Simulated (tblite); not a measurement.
Run report: C4H7NO2Si, geometry relaxation (part 1 of 2)

System: C4H7NO2Si.
Method: GFN2-xTB geometry optimisation, gas phase (tblite 0.8.0).

It belongs to a series of runs on one base structure; here: ring closed by a new Si-C bond.

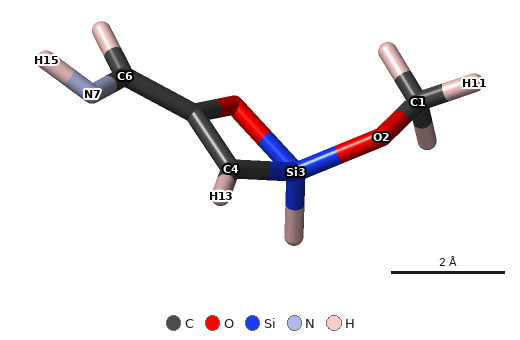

Figure 1. The structure as given in the input (stick view, seen at a tilt; atoms are numbered from 1 in the order of the input).

The input:
```
{"job": {"kind": "relax", "xc": "GFN2-xTB", "basis": "xTB"}, "charge": 0, "multiplicity": 1}
C     -3.026700     0.296900     0.174500
O     -2.036400    -0.027700    -0.778200
Si    -0.730200    -0.931400    -0.259300
C      0.852400    -0.602400    -1.025900
C      1.229400    -0.010000     0.152300
C      2.580800     0.593200     0.339800
N      3.529000     0.576700    -0.543900
O      0.168300    -0.120600     0.890900
H     -3.499900    -0.602000     0.593100
H     -2.638200     0.924300     0.985400
H     -3.813600     0.873100    -0.342300
H     -1.073500    -2.312900     0.158500
H      1.355900    -0.780200    -1.948500
H      2.746600     1.072100     1.321000
H      4.351800     1.058900    -0.163900
```

The first line tells a small driver script what to run in tblite; the rest is the geometry in Å.

Launch command:
```bash
OMP_NUM_THREADS=1 python <driver script> task.json out
```

Output:
```
step      E/eV     max force
  0    -676.85095    5.663
  1    -677.33022    1.168
  2    -677.38550    0.812
  3    -677.45964    0.871
  4    -677.49905    0.664
  5    -677.52675    0.431
  6    -677.53927    0.392
  7    -677.55167    0.342
  8    -677.56177    0.243
  9    -677.56999    0.199
 10    -677.57500    0.195
 11    -677.57852    0.149
 12    -677.58239    0.156
 13    -677.58707    0.186
 14    -677.59215    0.223
 15    -677.59653    0.213
 16    -677.59987    0.151
 17    -677.60292    0.227
 18    -677.60620    0.237
 19    -677.60917    0.162
 20    -677.61127    0.124
 21    -677.61275    0.098
 22    -677.61403    0.088
 23    -677.61534    0.104
 24    -677.61660    0.081
 25    -677.61753    0.085
 26    -677.61807    0.064
 27    -677.61836    0.043
 28    -677.61855    0.032
 29    -677.61871    0.032
 30    -677.61889    0.037
 31    -677.61908    0.040
 32    -677.61931    0.038
 33    -677.61958    0.045
 34    -677.61992    0.048
 35    -677.62035    0.072
 36    -677.62090    0.079
 37    -677.62154    0.067
 38    -677.62217    0.070
 39    -677.62272    0.057
 40    -677.62326    0.069
 41    -677.62384    0.075
 42    -677.62440    0.062
 43    -677.62483    0.045
 44    -677.62513    0.045
 45    -677.62540    0.058
 46    -677.62577    0.063
 47    -677.62620    0.052
 48    -677.62655    0.041
 49    -677.62677    0.037
 50    -677.62694    0.039
 51    -677.62713    0.040
 52    -677.62739    0.042
 53    -677.62771    0.040
 54    -677.62807    0.043
 55    -677.62851    0.046
 56    -677.62916    0.068
 57    -677.63006    0.087
 58    -677.63110    0.106
 59    -677.63234    0.106
 60    -677.63358    0.120
 61    -677.63393    0.073
 62    -677.63482    0.083
 63    -677.63523    0.074
 64    -677.63593    0.043
 65    -677.63621    0.035
 66    -677.63643    0.030
 67    -677.63657    0.032
 68    -677.63673    0.032
 69    -677.63695    0.029
 70    -677.63726    0.032
 71    -677.63743    0.028
 72    -677.63765    0.028
 73    -677.63782    0.030
 74    -677.63791    0.045
 75    -677.63806    0.028
 76    -677.63821    0.025
 77    -677.63843    0.030
 78    -677.63866    0.041
 79    -677.63884    0.035
 80    -677.63903    0.060
 81    -677.63928    0.036
 82    -677.63952    0.068
 83    -677.63994    0.077
 84    -677.64029    0.089
 85    -677.64107    0.100
 86    -677.64168    0.229
 87    -677.64283    0.196
 88    -677.64601    0.166
 89    -677.64405    0.370
 90    -677.64951    0.382
 91    -677.65112    0.072
 92    -677.65360    0.074
 93    -677.64947    0.443
 94    -677.65541    0.078
 95    -677.65621    0.078
 96    -677.65688    0.159
 97    -677.65765    0.066
 98    -677.65794    0.045
 99    -677.65874    0.044
100    -677.65914    0.041
101    -677.65953    0.037
102    -677.65985    0.054
103    -677.66028    0.056
104    -677.66088    0.077
105    -677.66198    0.139
106    -677.66404    0.180
107    -677.66678    0.215
108    -677.66967    0.154
109    -677.67039    0.258
110    -677.67302    0.143
111    -677.67432    0.148
112    -677.67582    0.087
113    -677.67721    0.047
114    -677.67814    0.066
115    -677.67871    0.072
116    -677.67928    0.067
117    -677.67979    0.048
118    -677.68016    0.039
119    -677.68056    0.044
120    -677.68113    0.059
121    -677.68167    0.050
122    -677.68230    0.086
123    -677.68291    0.062
124    -677.68381    0.074
125    -677.68488    0.073
126    -677.68573    0.073
127    -677.68639    0.074
128    -677.68698    0.078
129    -677.68743    0.062
130    -677.68767    0.049
131    -677.68786    0.040
132    -677.68801    0.035
133    -677.68816    0.049
134    -677.68826    0.036
135    -677.68834    0.021
136    -677.68843    0.020
137    -677.68853    0.029
138    -677.68862    0.035
139    -677.68870    0.025
140    -677.68877    0.023
141    -677.68886    0.028
142    -677.68897    0.030
143    -677.68910    0.025
144    -677.68927    0.028
145    -677.68946    0.031
146    -677.68965    0.030
147    -677.68982    0.028
148    -677.68994    0.021
149    -677.69002    0.015
150    -677.69007    0.013
151    -677.69011    0.013
152    -677.69015    0.014
153    -677.69020    0.020
154    -677.69028    0.030
155    -677.69041    0.030
156    -677.69066    0.039
157    -677.69111    0.057
158    -677.69161    0.064
159    -677.69216    0.052
160    -677.69228    0.112
161    -677.69292    0.051
162    -677.69328    0.043
163    -677.69404    0.062
164    -677.69425    0.034
165    -677.69443    0.023
166    -677.69456    0.025
167    -677.69463    0.026
168    -677.69471    0.017
169    -677.69476    0.022
170    -677.69480    0.014
171    -677.69484    0.014
172    -677.69486    0.010
```

Trajectory as extended XYZ (Å, eV, eV/Å), 15 of the 173 frames kept, from step=0 to step=172:
```
15
Properties=species:S:1:pos:R:3:forces:R:3 step=0 energy=-676.85095
C    -3.0267    0.2969    0.1745   -0.6950   0.3330  -0.2540
O    -2.0364   -0.0277   -0.7782    0.9160  -0.8080   1.0270
Si   -0.7302   -0.9314   -0.2593   -3.3270  -0.6550  -0.4000
C     0.8524   -0.6024   -1.0259    2.0460   0.4990  -1.2790
C     1.2294   -0.0100    0.1523    3.7190  -0.2630  -4.2630
C     2.5808    0.5932    0.3398   -0.0580  -0.1610  -0.0010
N     3.5290    0.5767   -0.5439   -1.6060   0.0210   1.4740
O     0.1683   -0.1206    0.8909   -1.7090   0.9050   4.2270
H    -3.4999   -0.6020    0.5931    0.2410   0.1570  -0.0510
H    -2.6382    0.9243    0.9854    0.0810  -0.2420  -0.1230
H    -3.8136    0.8731   -0.3423    0.3070  -0.1790   0.0410
H    -1.0735   -2.3129    0.1585    0.1170   0.6100   0.0510
H     1.3559   -0.7802   -1.9485    0.3400   0.0910   0.0050
H     2.7466    1.0721    1.3210   -0.2490  -0.1060  -0.0720
H     4.3518    1.0589   -0.1639   -0.1240  -0.2010  -0.3810
15
Properties=species:S:1:pos:R:3:forces:R:3 step=12 energy=-677.58239
C    -3.0610    0.3050    0.1871   -0.0460   0.0370  -0.0200
O    -2.0168   -0.0657   -0.6746    0.0430  -0.0270  -0.0300
Si   -0.7249   -0.9169   -0.2309    0.0040  -0.0140   0.1320
C     0.8780   -0.5863   -1.1363   -0.0320  -0.0410  -0.1100
C     1.3052   -0.0404    0.0167    0.0680  -0.0360  -0.1150
C     2.5567    0.5777    0.3712    0.0450  -0.0180  -0.0540
N     3.4885    0.5782   -0.4816    0.0290   0.0150  -0.0050
O     0.2578   -0.1100    0.9202   -0.0690  -0.0660  -0.0740
H    -3.5447   -0.5743    0.6098   -0.0320  -0.0720   0.0200
H    -2.6812    0.9236    0.9978    0.0020   0.0500   0.0810
H    -3.7819    0.8682   -0.3968   -0.0980   0.0860  -0.0850
H    -1.0472   -2.2496    0.2432    0.0680  -0.0250   0.0740
H     1.4330   -0.7597   -2.0343   -0.0710   0.0470   0.0180
H     2.5815    1.0184    1.3746    0.0930   0.0290   0.0400
H     4.3527    1.0399   -0.2125   -0.0040   0.0350   0.1290
15
Properties=species:S:1:pos:R:3:forces:R:3 step=25 energy=-677.61753
C    -3.0968    0.3135    0.1815   -0.0220   0.0090  -0.0030
O    -2.0142   -0.0939   -0.6159   -0.0460   0.0210  -0.0010
Si   -0.7106   -0.9267   -0.1791   -0.0420   0.0050  -0.0020
C     0.8370   -0.5855   -1.1837    0.0230   0.0300   0.0190
C     1.3330   -0.0556   -0.0509    0.0300   0.0100   0.0080
C     2.5825    0.5539    0.3312    0.0210   0.0250   0.0110
N     3.5599    0.6135   -0.4661    0.0070  -0.0080  -0.0280
O     0.3244   -0.1276    0.9051    0.0310   0.0370  -0.0010
H    -3.6205   -0.5537    0.5906    0.0280   0.0240  -0.0050
H    -2.7495    0.9445    1.0023   -0.0330  -0.0380  -0.0070
H    -3.7794    0.8820   -0.4508    0.0260  -0.0090  -0.0160
H    -0.9590   -2.2522    0.3480   -0.0160  -0.0800   0.0250
H     1.3291   -0.7366   -2.1198   -0.0090   0.0020  -0.0180
H     2.5744    0.9541    1.3534    0.0050  -0.0100   0.0400
H     4.3852    1.0782   -0.0923   -0.0030  -0.0150  -0.0210
15
Properties=species:S:1:pos:R:3:forces:R:3 step=37 energy=-677.62154
C    -3.1157    0.3059    0.1709   -0.0230   0.0090  -0.0140
O    -2.0106   -0.0997   -0.5903    0.0110   0.0170  -0.0540
Si   -0.7043   -0.9248   -0.1520    0.0180   0.0050  -0.0100
C     0.8333   -0.5658   -1.1732   -0.0180   0.0280   0.0040
C     1.3373   -0.0307   -0.0458    0.0120  -0.0320   0.0240
C     2.5999    0.5577    0.3337   -0.0020  -0.0280  -0.0130
N     3.5585    0.6232   -0.4863   -0.0100   0.0060   0.0050
O     0.3353   -0.1118    0.9181    0.0470   0.0140   0.0320
H    -3.6521   -0.5607    0.5590   -0.0110  -0.0260   0.0250
H    -2.8015    0.9374    1.0022    0.0120  -0.0150   0.0430
H    -3.7723    0.8750   -0.4845   -0.0430   0.0200  -0.0470
H    -0.9490   -2.2567    0.3717    0.0180   0.0090   0.0060
H     1.3066   -0.7102   -2.1218    0.0030   0.0080   0.0490
H     2.6241    0.9159    1.3734   -0.0070  -0.0150  -0.0440
H     4.4060    1.0533   -0.1214   -0.0080   0.0010  -0.0060
15
Properties=species:S:1:pos:R:3:forces:R:3 step=49 energy=-677.62677
C    -3.1582    0.2903    0.1427   -0.0010   0.0040  -0.0020
O    -2.0064   -0.0800   -0.5658    0.0170   0.0210   0.0250
Si   -0.6985   -0.8893   -0.1050    0.0060   0.0010  -0.0110
C     0.8208   -0.5205   -1.1446    0.0060  -0.0110   0.0020
C     1.3507   -0.0189   -0.0146    0.0080  -0.0100   0.0040
C     2.6364    0.5321    0.3350    0.0120  -0.0060   0.0020
N     3.5540    0.6205   -0.5286    0.0000   0.0200  -0.0210
O     0.3632   -0.0951    0.9630   -0.0060   0.0040  -0.0100
H    -3.6987   -0.5935    0.4873    0.0090   0.0000  -0.0040
H    -2.8991    0.9100    1.0026   -0.0040  -0.0210   0.0170
H    -3.7896    0.8628   -0.5367   -0.0160  -0.0130  -0.0120
H    -0.9117   -2.2263    0.4213   -0.0220   0.0230  -0.0030
H     1.2920   -0.6558   -2.0942   -0.0080  -0.0130  -0.0100
H     2.7163    0.8434    1.3852   -0.0010   0.0150   0.0060
H     4.4243    1.0284   -0.1940   -0.0010  -0.0150   0.0190
15
Properties=species:S:1:pos:R:3:forces:R:3 step=61 energy=-677.63393
C    -3.1924    0.2680    0.1297   -0.0680   0.0080  -0.0100
O    -1.9718    0.0521   -0.5207    0.0660  -0.0200   0.0240
Si   -0.6979   -0.8188   -0.0738   -0.0240   0.0100  -0.0050
C     0.8257   -0.5241   -1.1277    0.0500   0.0410  -0.0300
C     1.3848   -0.0265   -0.0099   -0.0050  -0.0110   0.0020
C     2.6797    0.5149    0.3239   -0.0160  -0.0610  -0.0180
N     3.5815    0.6212   -0.5538   -0.0080  -0.0030  -0.0240
O     0.4097   -0.0755    0.9815   -0.0330   0.0450   0.0210
H    -3.6662   -0.6796    0.3943    0.0010  -0.0030  -0.0500
H    -3.0484    0.8493    1.0402    0.0290   0.0400   0.0430
H    -3.8342    0.8240   -0.5551   -0.0060  -0.0390   0.0110
H    -0.9875   -2.1385    0.4521   -0.0030  -0.0370   0.0210
H     1.2768   -0.6844   -2.0833   -0.0060   0.0050  -0.0070
H     2.7800    0.8060    1.3775   -0.0120   0.0200   0.0180
H     4.4559    1.0200   -0.2212    0.0360   0.0040   0.0040
15
Properties=species:S:1:pos:R:3:forces:R:3 step=74 energy=-677.63791
C    -3.2560    0.2292    0.0992    0.0310   0.0020   0.0150
O    -1.9451    0.1953   -0.3920   -0.0420  -0.0080   0.0130
Si   -0.6902   -0.7204    0.0043    0.0050  -0.0140  -0.0080
C     0.8134   -0.4755   -1.0961   -0.0210   0.0150   0.0090
C     1.4167   -0.0040    0.0092    0.0140  -0.0040  -0.0030
C     2.7443    0.4715    0.3086    0.0020   0.0240   0.0130
N     3.6060    0.6026   -0.6060    0.0050   0.0010   0.0100
O     0.4632   -0.0058    1.0240    0.0140  -0.0110  -0.0200
H    -3.6500   -0.7813    0.2290    0.0150   0.0330  -0.0170
H    -3.2880    0.7492    1.0595   -0.0110  -0.0140  -0.0290
H    -3.8624    0.7689   -0.6284   -0.0220  -0.0100   0.0180
H    -1.0024   -2.0375    0.5300    0.0160   0.0040  -0.0040
H     1.2368   -0.6516   -2.0621   -0.0040  -0.0020   0.0120
H     2.9023    0.7061    1.3702   -0.0060   0.0130  -0.0060
H     4.5069    0.9613   -0.2958    0.0040  -0.0310  -0.0040
```

Time and hardware: the GFN2-xTB geometry optimisation behind this (15 atoms in its input) took 2 s on one thread of Arm Neoverse N1, with a peak memory of 0.18 GiB. The host was shared, so the time is rough.
